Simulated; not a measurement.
# Bands of 2H-WTe₂ bilayer, 2H (AA') along high-symmetry lines

2H-WTe₂ bilayer, 2H (AA'), a = 3.505 Å in the plane. The plot shows bands taken from a PBE calculation by the program (a plane-wave cutoff of 420 eV and 18 × 18 × 1 k-points). Zero is the top of the valence band.

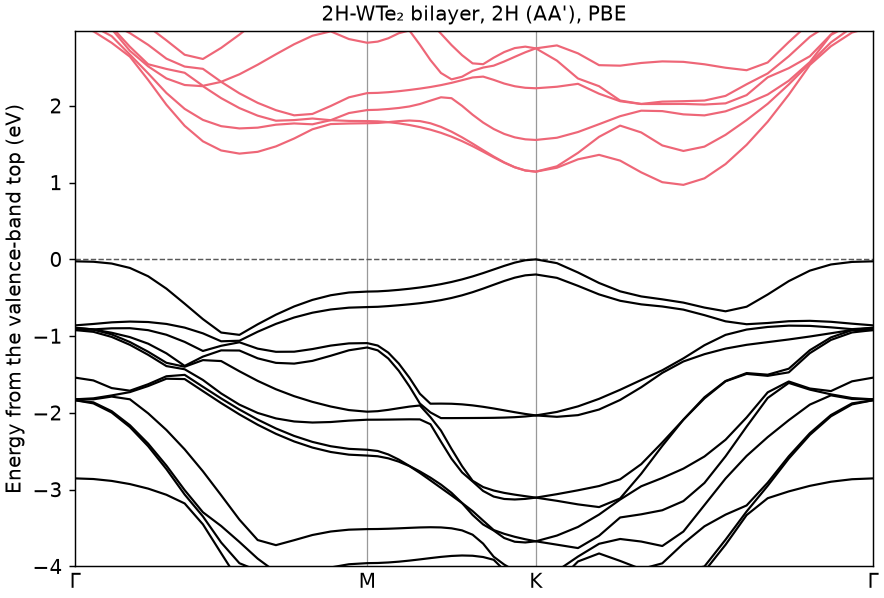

On the lines shown, the highest filled state is at K, the lowest empty one between K and Γ (about 44 % of the way from K). The gap between them is 0.97 eV and indirect; the smallest vertical gap is 1.14 eV, at K. PBE as a rule gives too small a gap, so the measured one is probably larger. Spin–orbit coupling is left out.

| point | highest filled (eV) | lowest empty (eV) | difference (eV) |
| --- | --- | --- | --- |
| Γ | −0.03 | 3.03 | 3.06 |
| M | −0.42 | 1.77 | 2.19 |
| K | 0.00 | 1.14 | 1.14 |

Some of these levels lie outside the frame of the plot.

The run (SCF, bands and DOS, PBE-D3(BJ), Te2W, 6 atoms, k-mesh 18×18×1, cutoff 420 eV) took 55 s on 4 threads of Intel Xeon at 2.50GHz (Skylake/Cascade Lake), shared host.
